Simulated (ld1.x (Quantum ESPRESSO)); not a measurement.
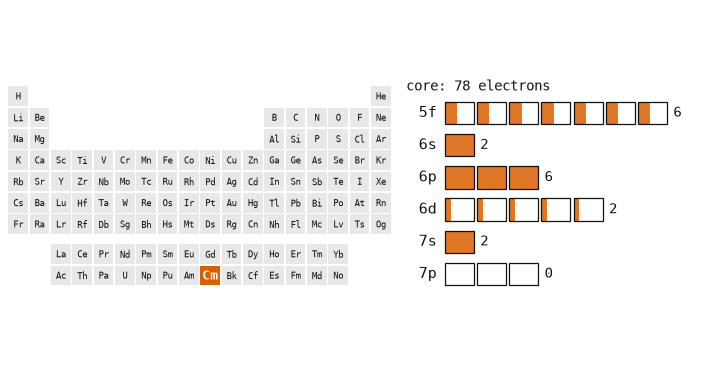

*Left, the place of curium in the periodic table; right, the valence shells of the reference configuration: a box for each of the 2l + 1 orbitals, shaded by the share of the shell that is filled, with the electron count at the right.*

Pseudopotential generation for Cm (part 1 of 2)

Curium (Cm, Z = 96), core [Xe] 4f14 5d10, reference valence 5f6 6s2 6p6 6d2 7s2 7p0, valence charge 18. Computed at this level: TM potential, PBE, scalar-relativistic, made with ld1.x (Quantum ESPRESSO) 7.5.

## Results in brief

- outcome: generated
- cutoffs needed: 180 Ry and 200 Ry (the cutoffs, on a coarse ladder, from which the occupation-weighted sum of valence levels, in a spherical-Bessel basis at the reference potential, stays within 10 and 1 mRy of its value at 400 Ry); ghost states and empty shells don't enter this sum
- ghost test: no ghost state below the valence levels in the p, d, f, s channels (spherical-Bessel basis up to 400 Ry, 20 bohr box)
- largest excitation error: -918 meV (all-electron minus pseudo) for 5f7 6s2 6p6 6d1 7s0 7p0, out of 7 test configurations
- range over which the phases arctan(r u′/u) at the test radius agree within 0.05 rad (a looser test near the poles than one of phase shifts): s: up to about 0.5 Ry; p: up to about 2.1 Ry; d: up to about 4.5 Ry; f: up to about 2.4 Ry
- hardware: 1 CPU thread, shared host
- wall time: 2.2 s

## Remarks

An excitation error of 918 meV in its own tests makes this a poorly transferable potential.

## Input
```
 &input
   title='Cm', zed=96., rel=1, dft='PBE', iswitch=3,
   config='[Rn] 5f6 6d2 7s2 7p0',
   nld=4, rlderiv=2.25, eminld=-6.0, emaxld=5.0, deld=0.02
 /
 &inputp
   pseudotype=2, tm=.true., lloc=0,
   nlcc=.true., rcore=0.65,
   file_pseudopw='Cm.UPF', file_wfcaegen='ae.wfc', file_wfcncgen='nc.wfc', file_beta='beta', file_chi='chi'
 /
4
6P  2  1   6.00   0.00  2.05  2.05  0.0
6D  3  2   2.00   0.00  1.98  1.98  0.0
5F  4  3   6.00   0.00  1.05  1.05  0.0
6S  1  0   2.00   0.00  1.30  1.30  0.0
 &test
   configts(1)='5f6 6s2 6p6 6d2 7s2 7p0'
 /
```

## Input of the test run
```
 &input
   title='Cm', zed=96., rel=1, dft='PBE', iswitch=2,
   config='[Rn] 5f6 6d2 7s2 7p0'
 /
 &test
   file_pseudo='Cm.UPF', nconf=8,
   configts(1)='5f6 6s2 6p6 6d2 7s2 7p0',
   configts(2)='5f7 6s2 6p6 6d1 7s2 7p0',
   configts(3)='5f7 6s2 6p6 6d1 7s1 7p0',
   configts(4)='5f7 6s2 6p6 6d1 7s0 7p0',
   configts(5)='5f6 6s2 6p6 6d2 7s1 7p0',
   configts(6)='5f6 6s2 6p6 6d1 7s2 7p0',
   configts(7)='5f7 6s2 6p6 6d1.5 7s1.5 7p0',
   configts(8)='5f7 6s2 6p6 6d0 7s2 7p1'
 /
```

Launched with:
```bash
ld1.x < Cm.in > Cm.out
```

## Output
```
     Program LD1 v.7.5
     --------------------------- All-electron run ----------------------------

     Cm
     scalar relativistic calculation

     atomic number is 96.00
     dft =PBE   lsd =0 sic =0 latt =0  beta=0.20 tr2=1.0E-14
     Exchange-correlation= PBE
                           (   1   4   3   4   0   0   0)
     mesh =1295 r(mesh) = 100.54967 a.u. xmin = -7.00 dx = 0.01250
     1 Ry =  13.60569312 eV, c = 137.03599908

     n l     nl                  e(Ry)          e(Ha)          e(eV)
     1 0     1S 1( 2.00)     -9480.6465     -4740.3232   -128990.7664
     2 0     2S 1( 2.00)     -1802.5719      -901.2859    -24525.2400
     2 1     2P 1( 6.00)     -1472.1526      -736.0763    -20029.6563
     3 0     3S 1( 2.00)      -461.8446      -230.9223     -6283.7164
     3 1     3P 1( 6.00)      -371.1415      -185.5707     -5049.6369
     4 0     4S 1( 2.00)      -121.1117       -60.5559     -1647.8089
     4 1     4P 1( 6.00)       -91.5641       -45.7820     -1245.7929
     3 2     3D 1(10.00)      -298.0707      -149.0354     -4055.4591
     5 0     5S 1( 2.00)       -27.9043       -13.9522      -379.6575
     5 1     5P 1( 6.00)       -18.5725        -9.2863      -252.6923
     4 2     4D 1(10.00)       -63.7732       -31.8866      -867.6792
     6 0     6S 1( 2.00)        -4.3595        -2.1798       -59.3143
     5 2     5D 1(10.00)        -9.2586        -4.6293      -125.9701
     4 3     4F 1(14.00)       -34.9707       -17.4853      -475.8001
     6 1     6P 1( 6.00)        -2.0844        -1.0422       -28.3600
     5 3     5F 1( 6.00)        -0.7786        -0.3893       -10.5933
     6 2     6D 1( 2.00)        -0.2113        -0.1056        -2.8746
     7 0     7S 1( 2.00)        -0.3634        -0.1817        -4.9447
     7 1     7P 1( 0.00)        -0.0872        -0.0436        -1.1869

     final scf error:  6.9E-15 reached in  34 iterations

     Etot =  -62450.854584 Ry,  -31225.427292 Ha, -849687.162742 eV

     Ekin =   75031.947480 Ry,   37515.973740 Ha, 1020861.651836 eV
     Encl = -159493.120601 Ry,  -79746.560300 Ha,-2170014.454124 eV
     Eh   =   23029.723977 Ry,   11514.861989 Ha,  313335.357140 eV
     Exc  =   -1019.405441 Ry,    -509.702720 Ha,  -13869.717594 eV

     normalization and overlap integrals

     s(1S/1S) =  1.000000  <r> =   0.0128  <r2> =    0.0002  r(max) =   0.0075
     s(2S/2S) =  1.000000  <r> =   0.0536  <r2> =    0.0034  r(max) =   0.0450
     s(2P/2P) =  1.000000  <r> =   0.0506  <r2> =    0.0031  r(max) =   0.0392
     s(3S/3S) =  1.000000  <r> =   0.1385  <r2> =    0.0220  r(max) =   0.1285
     s(3P/3P) =  1.000000  <r> =   0.1439  <r2> =    0.0240  r(max) =   0.1318
     s(4S/4S) =  1.000000  <r> =   0.2986  <r2> =    0.1006  r(max) =   0.2860
     s(4P/4P) =  1.000000  <r> =   0.3237  <r2> =    0.1189  r(max) =   0.3082
     s(3D/3D) =  1.000000  <r> =   0.1312  <r2> =    0.0201  r(max) =   0.1079
     s(5S/5S) =  1.000000  <r> =   0.6125  <r2> =    0.4192  r(max) =   0.5831
     s(5P/5P) =  1.000000  <r> =   0.6916  <r2> =    0.5365  r(max) =   0.6526
     s(4D/4D) =  1.000000  <r> =   0.3351  <r2> =    0.1291  r(max) =   0.3082
     s(6S/6S) =  1.000000  <r> =   1.3298  <r2> =    1.9741  r(max) =   1.2191
     s(5D/5D) =  1.000000  <r> =   0.8019  <r2> =    0.7294  r(max) =   0.7303
     s(4F/4F) =  1.000000  <r> =   0.3275  <r2> =    0.1249  r(max) =   0.2653
     s(6P/6P) =  1.000000  <r> =   1.6500  <r2> =    3.0643  r(max) =   1.4706
     s(5F/5F) =  1.000000  <r> =   1.1791  <r2> =    1.6884  r(max) =   0.9032
     s(6D/6D) =  1.000000  <r> =   2.8885  <r2> =   10.0463  r(max) =   2.1397
     s(7S/7S) =  1.000000  <r> =   3.6757  <r2> =   15.3081  r(max) =   3.1524
     s(7P/7P) =  1.000000  <r> =   5.7182  <r2> =   37.8494  r(max) =   4.5867

     ------------------------ End of All-electron run ------------------------

     --------------------- Generating NC pseudopotential ---------------------

      Generating local pot.: lloc=0, matching radius rcloc =   1.3000

      Computing core charge for nlcc:

       r > 0.65 : true rho core
       r < 0.65 : rho core = a sin(br)/r    a=  74.81  b=   3.40

      Integrated core pseudo-charge :  27.85

      Wfc   6P  rcut= 2.035  Using Troullier-Martins method

      Wfc   6D  rcut= 1.985  Using Troullier-Martins method

      Wfc   5F  rcut= 1.063  Using Troullier-Martins method

     ------------------- End of pseudopotential generation -------------------

     --------------------------- All-electron run ----------------------------

     Cm
     scalar relativistic calculation

     atomic number is 96.00
     dft =PBE   lsd =0 sic =0 latt =0  beta=0.20 tr2=1.0E-14
     Exchange-correlation= PBE
                           (   1   4   3   4   0   0   0)
     mesh =1295 r(mesh) = 100.54967 a.u. xmin = -7.00 dx = 0.01250
     1 Ry =  13.60569312 eV, c = 137.03599908

     n l     nl                  e(Ry)          e(Ha)          e(eV)
     1 0     1S 1( 2.00)     -9480.6465     -4740.3232   -128990.7664
     2 0     2S 1( 2.00)     -1802.5719      -901.2859    -24525.2400
     2 1     2P 1( 6.00)     -1472.1526      -736.0763    -20029.6563
     3 0     3S 1( 2.00)      -461.8446      -230.9223     -6283.7164
     3 1     3P 1( 6.00)      -371.1415      -185.5707     -5049.6369
     4 0     4S 1( 2.00)      -121.1117       -60.5559     -1647.8089
     4 1     4P 1( 6.00)       -91.5641       -45.7820     -1245.7929
     3 2     3D 1(10.00)      -298.0707      -149.0354     -4055.4591
     5 0     5S 1( 2.00)       -27.9043       -13.9522      -379.6575
     5 1     5P 1( 6.00)       -18.5725        -9.2863      -252.6923
     4 2     4D 1(10.00)       -63.7732       -31.8866      -867.6792
     6 0     6S 1( 2.00)        -4.3595        -2.1798       -59.3143
     5 2     5D 1(10.00)        -9.2586        -4.6293      -125.9701
     4 3     4F 1(14.00)       -34.9707       -17.4853      -475.8001
     6 1     6P 1( 6.00)        -2.0844        -1.0422       -28.3600
     5 3     5F 1( 6.00)        -0.7786        -0.3893       -10.5933
     6 2     6D 1( 2.00)        -0.2113        -0.1056        -2.8746
     7 0     7S 1( 2.00)        -0.3634        -0.1817        -4.9447
     7 1     7P 1( 0.00)        -0.0872        -0.0436        -1.1869

     final scf error:  6.9E-15 reached in  34 iterations

     Etot =  -62450.854584 Ry,  -31225.427292 Ha, -849687.162742 eV

     Ekin =   75031.947480 Ry,   37515.973740 Ha, 1020861.651836 eV
     Encl = -159493.120601 Ry,  -79746.560300 Ha,-2170014.454124 eV
     Eh   =   23029.723977 Ry,   11514.861989 Ha,  313335.357140 eV
     Exc  =   -1019.405441 Ry,    -509.702720 Ha,  -13869.717594 eV

     normalization and overlap integrals

     s(1S/1S) =  1.000000  <r> =   0.0128  <r2> =    0.0002  r(max) =   0.0075
     s(2S/2S) =  1.000000  <r> =   0.0536  <r2> =    0.0034  r(max) =   0.0450
     s(2P/2P) =  1.000000  <r> =   0.0506  <r2> =    0.0031  r(max) =   0.0392
     s(3S/3S) =  1.000000  <r> =   0.1385  <r2> =    0.0220  r(max) =   0.1285
     s(3P/3P) =  1.000000  <r> =   0.1439  <r2> =    0.0240  r(max) =   0.1318
     s(4S/4S) =  1.000000  <r> =   0.2986  <r2> =    0.1006  r(max) =   0.2860
     s(4P/4P) =  1.000000  <r> =   0.3237  <r2> =    0.1189  r(max) =   0.3082
     s(3D/3D) =  1.000000  <r> =   0.1312  <r2> =    0.0201  r(max) =   0.1079
     s(5S/5S) =  1.000000  <r> =   0.6125  <r2> =    0.4192  r(max) =   0.5831
     s(5P/5P) =  1.000000  <r> =   0.6916  <r2> =    0.5365  r(max) =   0.6526
     s(4D/4D) =  1.000000  <r> =   0.3351  <r2> =    0.1291  r(max) =   0.3082
     s(6S/6S) =  1.000000  <r> =   1.3298  <r2> =    1.9741  r(max) =   1.2191
     s(5D/5D) =  1.000000  <r> =   0.8019  <r2> =    0.7294  r(max) =   0.7303
     s(4F/4F) =  1.000000  <r> =   0.3275  <r2> =    0.1249  r(max) =   0.2653
     s(6P/6P) =  1.000000  <r> =   1.6500  <r2> =    3.0643  r(max) =   1.4706
     s(5F/5F) =  1.000000  <r> =   1.1791  <r2> =    1.6884  r(max) =   0.9032
     s(6D/6D) =  1.000000  <r> =   2.8885  <r2> =   10.0463  r(max) =   2.1397
     s(7S/7S) =  1.000000  <r> =   3.6757  <r2> =   15.3081  r(max) =   3.1524
     s(7P/7P) =  1.000000  <r> =   5.7182  <r2> =   37.8494  r(max) =   4.5867

     ------------------------ End of All-electron run ------------------------

     Computing logarithmic derivative in   2.26352
     Computing logarithmic derivative in   2.26352
     Computing the partial wave expansion
       no projector for channel:   0
     R is outside the sphere for l=    1 j= 0.00
     R is outside the sphere for l=    2 j= 0.00
     R is outside the sphere for l=    3 j= 0.00

     ---------------------- Testing the pseudopotential ----------------------

     Cm
     scalar relativistic calculation

     atomic number is 96.00   valence charge is 18.00
     dft =PBE   lsd =0 sic =0 latt =0  beta=0.20 tr2=1.0E-14
     mesh =1295 r(mesh) = 100.54967 xmin = -7.00 dx = 0.01250

     n l     nl             e AE (Ry)        e PS (Ry)    De AE-PS (Ry)
     4 3     5F   1( 6.00)       -0.77859       -0.77840       -0.00019
     1 0     6S   1( 2.00)       -4.35952       -4.35959        0.00006
     2 1     6P   1( 6.00)       -2.08442       -2.08443        0.00001
     3 2     6D   1( 2.00)       -0.21128       -0.21127       -0.00001
     2 0     7S   1( 2.00)       -0.36343       -0.37025        0.00683  !
     3 1     7P   1( 0.00)       -0.08724       -0.08880        0.00156

     eps = 5.2E-15  iter = 14

     Etot =  -62450.854584 Ry,  -31225.427292 Ha, -849687.162742 eV
     Etotps =  -270.219262 Ry,    -135.109631 Ha,   -3676.520351 eV

     Ekin =     117.397659 Ry,      58.698830 Ha,    1597.276527 eV
     Encl =    -381.756167 Ry,    -190.878084 Ha,   -5194.057257 eV
     Ehrt =     168.974526 Ry,      84.487263 Ha,    2299.015547 eV
     Ecxc =    -105.724750 Ry,     -52.862375 Ha,   -1438.458504 eV
     (Ecc =     -77.930357 Ry,     -38.965178 Ha,   -1060.296519 eV)
     Epseu=     -69.110530 Ry,     -34.555265 Ha,    -940.296663 eV

     ---------------------- End of pseudopotential test ----------------------
```

## Output of the test run (extracts)
```
     ---------------------- Testing the pseudopotential ----------------------

     Cm
     scalar relativistic calculation

     atomic number is 96.00   valence charge is 18.00
     dft =PBE   lsd =0 sic =0 latt =0  beta=0.20 tr2=1.0E-14
     mesh =1295 r(mesh) = 100.54967 xmin = -7.00 dx = 0.01250

     n l     nl             e AE (Ry)        e PS (Ry)    De AE-PS (Ry)
     4 3     5F   1( 6.00)       -0.77859       -0.77840       -0.00019
     1 0     6S   1( 2.00)       -4.35952       -4.35959        0.00006
     2 1     6P   1( 6.00)       -2.08442       -2.08443        0.00001
     3 2     6D   1( 2.00)       -0.21128       -0.21127       -0.00001
     2 0     7S   1( 2.00)       -0.36343       -0.37025        0.00683  !
     3 1     7P   1( 0.00)       -0.08724       -0.08880        0.00156

     eps = 9.1E-15  iter = 14

     Etot =  -62450.854585 Ry,  -31225.427292 Ha, -849687.162748 eV
     Etotps =  -270.219260 Ry,    -135.109630 Ha,   -3676.520332 eV

     Ekin =     117.397661 Ry,      58.698831 Ha,    1597.276549 eV
     Encl =    -381.756167 Ry,    -190.878083 Ha,   -5194.057249 eV
     Ehrt =     168.974526 Ry,      84.487263 Ha,    2299.015541 eV
     Ecxc =    -105.724750 Ry,     -52.862375 Ha,   -1438.458504 eV
     (Ecc =     -77.930357 Ry,     -38.965178 Ha,   -1060.296519 eV)
     Epseu=     -69.110531 Ry,     -34.555265 Ha,    -940.296670 eV

     ---------------------- End of pseudopotential test ----------------------

     ---------------------- Testing the pseudopotential ----------------------

     Cm
     scalar relativistic calculation

     atomic number is 96.00   valence charge is 18.00
     dft =PBE   lsd =0 sic =0 latt =0  beta=0.20 tr2=1.0E-14
     mesh =1295 r(mesh) = 100.54967 xmin = -7.00 dx = 0.01250

     n l     nl             e AE (Ry)        e PS (Ry)    De AE-PS (Ry)
     4 3     5F   1( 7.00)       -0.49976       -0.48939       -0.01037  !
     1 0     6S   1( 2.00)       -4.11977       -4.12122        0.00145
     2 1     6P   1( 6.00)       -1.90726       -1.90980        0.00254
     3 2     6D   1( 1.00)       -0.14747       -0.15217        0.00469
     2 0     7S   1( 2.00)       -0.33269       -0.33918        0.00649  !
     3 1     7P   1( 0.00)       -0.08176       -0.08219        0.00043

     eps = 6.7E-15  iter = 13

     Etot =  -62451.317564 Ry,  -31225.658782 Ha, -849693.461907 eV
     Etotps =  -270.669678 Ry,    -135.334839 Ha,   -3682.648571 eV
     dEtot_ae =      -0.462980 Ry
     dEtot_ps =      -0.450417 Ry,   Delta E=      -0.012562 Ry

     Ekin =     125.493381 Ry,      62.746691 Ha,    1707.424437 eV
     Encl =    -385.646639 Ry,    -192.823319 Ha,   -5246.989819 eV
     Ehrt =     172.576685 Ry,      86.288342 Ha,    2348.025411 eV
     Ecxc =    -106.430982 Ry,     -53.215491 Ha,   -1448.067278 eV
     (Ecc =     -77.930357 Ry,     -38.965178 Ha,   -1060.296519 eV)
     Epseu=     -76.662123 Ry,     -38.331062 Ha,   -1043.041322 eV

     ---------------------- End of pseudopotential test ----------------------

     ---------------------- Testing the pseudopotential ----------------------

     Cm
     scalar relativistic calculation

     atomic number is 96.00   valence charge is 18.00
     dft =PBE   lsd =0 sic =0 latt =0  beta=0.20 tr2=1.0E-14
     mesh =1295 r(mesh) = 100.54967 xmin = -7.00 dx = 0.01250

     n l     nl             e AE (Ry)        e PS (Ry)    De AE-PS (Ry)
     4 3     5F   1( 7.00)       -0.97118       -0.97476        0.00357
     1 0     6S   1( 2.00)       -4.59271       -4.60741        0.01469  !
     2 1     6P   1( 6.00)       -2.37968       -2.39466        0.01498  !
     3 2     6D   1( 1.00)       -0.57550       -0.59627        0.02077  !
     2 0     7S   1( 1.00)       -0.72665       -0.75368        0.02703  !
     3 1     7P   1( 0.00)       -0.40269       -0.42462        0.02194  !

     eps = 1.2E-15  iter = 19

     Etot =  -62450.792676 Ry,  -31225.396338 Ha, -849686.320443 eV
     Etotps =  -270.128100 Ry,    -135.064050 Ha,   -3675.280036 eV
     dEtot_ae =       0.061908 Ry
     dEtot_ps =       0.091160 Ry,   Delta E=      -0.029252 Ry

     Ekin =     125.578794 Ry,      62.789397 Ha,    1708.586529 eV
     Encl =    -376.976865 Ry,    -188.488432 Ha,   -5129.031538 eV
     Ehrt =     164.171383 Ry,      82.085691 Ha,    2233.665454 eV
     Ecxc =    -106.032996 Ry,     -53.016498 Ha,   -1442.652405 eV
     (Ecc =     -77.930357 Ry,     -38.965178 Ha,   -1060.296519 eV)
     Epseu=     -76.868416 Ry,     -38.434208 Ha,   -1045.848076 eV

     ---------------------- End of pseudopotential test ----------------------

     ---------------------- Testing the pseudopotential ----------------------

     Cm
     scalar relativistic calculation

     atomic number is 96.00   valence charge is 18.00
     dft =PBE   lsd =0 sic =0 latt =0  beta=0.20 tr2=1.0E-14
     mesh =1295 r(mesh) = 100.54967 xmin = -7.00 dx = 0.01250

     n l     nl             e AE (Ry)        e PS (Ry)    De AE-PS (Ry)
     4 3     5F   1( 7.00)       -1.51824       -1.53330        0.01506  !
     1 0     6S   1( 2.00)       -5.14254       -5.16758        0.02503  !
     2 1     6P   1( 6.00)       -2.92535       -2.95054        0.02519  !
     3 2     6D   1( 1.00)       -1.06752       -1.10272        0.03519  !
     2 0     7S   1( 0.00)       -1.16813       -1.21537        0.04724  !
     3 1     7P   1( 0.00)       -0.77348       -0.82129        0.04781  !

     eps = 1.6E-15  iter =  9

     Etot =  -62449.849555 Ry,  -31224.924777 Ha, -849673.488621 eV
     Etotps =  -269.146774 Ry,    -134.573387 Ha,   -3661.928413 eV
     dEtot_ae =       1.005030 Ry
     dEtot_ps =       1.072486 Ry,   Delta E=      -0.067456 Ry

     Ekin =     125.632712 Ry,      62.816356 Ha,    1709.320124 eV
     Encl =    -366.964827 Ry,    -183.482414 Ha,   -4992.810828 eV
     Ehrt =     155.005334 Ry,      77.502667 Ha,    2108.955013 eV
     Ecxc =    -105.581912 Ry,     -52.790956 Ha,   -1436.515089 eV
     (Ecc =     -77.930357 Ry,     -38.965178 Ha,   -1060.296519 eV)
     Epseu=     -77.238081 Ry,     -38.619041 Ha,   -1050.877633 eV

     ---------------------- End of pseudopotential test ----------------------

     ---------------------- Testing the pseudopotential ----------------------

     Cm
     scalar relativistic calculation

     atomic number is 96.00   valence charge is 18.00
     dft =PBE   lsd =0 sic =0 latt =0  beta=0.20 tr2=1.0E-14
     mesh =1295 r(mesh) = 100.54967 xmin = -7.00 dx = 0.01250

     n l     nl             e AE (Ry)        e PS (Ry)    De AE-PS (Ry)
     4 3     5F   1( 6.00)       -1.26017       -1.27395        0.01379  !
     1 0     6S   1( 2.00)       -4.84165       -4.85435        0.01270  !
     2 1     6P   1( 6.00)       -2.56644       -2.57791        0.01148  !
     3 2     6D   1( 2.00)       -0.65856       -0.67181        0.01325  !
     2 0     7S   1( 1.00)       -0.77231       -0.79783        0.02552  !
     3 1     7P   1( 0.00)       -0.42345       -0.44446        0.02102  !

     eps = 5.4E-15  iter = 15

     Etot =  -62450.291133 Ry,  -31225.145566 Ha, -849679.496592 eV
     Etotps =  -269.639773 Ry,    -134.819887 Ha,   -3668.636006 eV
     dEtot_ae =       0.563452 Ry
     dEtot_ps =       0.579487 Ry,   Delta E=      -0.016035 Ry

     Ekin =     117.393820 Ry,      58.696910 Ha,    1597.224289 eV
     Encl =    -372.976207 Ry,    -186.488103 Ha,   -5074.599809 eV
     Ehrt =     160.424604 Ry,      80.212302 Ha,    2182.687933 eV
     Ecxc =    -105.299979 Ry,     -52.649989 Ha,   -1432.679196 eV
     (Ecc =     -77.930357 Ry,     -38.965178 Ha,   -1060.296519 eV)
     Epseu=     -69.182012 Ry,     -34.591006 Ha,    -941.269224 eV

     ---------------------- End of pseudopotential test ----------------------
```

(Continued in part 2.)
